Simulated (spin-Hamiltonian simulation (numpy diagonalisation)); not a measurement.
# Magnetic moment of Mn⁴⁺ against temperature and field

Computed from a spin Hamiltonian for Mn⁴⁺ in a powder, as isolated centres without exchange between them. Spin S = 3/2; g = 1.9875; D = 6380 MHz; E = 1240 MHz. χ is taken as moment over field at 0.1 T.

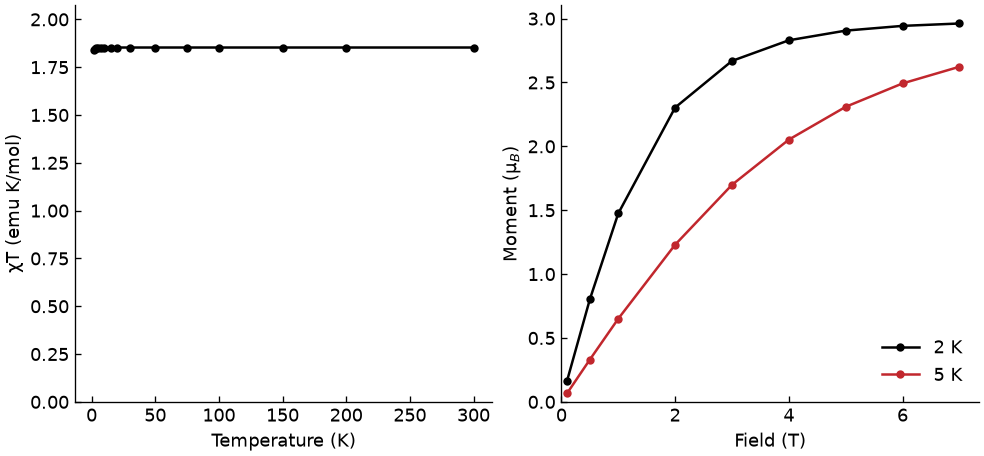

At 300 K χT is 1.852 emu K/mol, an effective moment of 3.85 μ_B. Free spins with S = 3/2 and these g values give the same: N_A μ_B² g² S(S + 1)/3k_B = 1.852. Down to 1.8 K it stays within 1 % of that value: Curie's law holds. At 2 K and 7 T the moment is 2.96 μ_B, close to the saturation value g S = 2.98 μ_B.
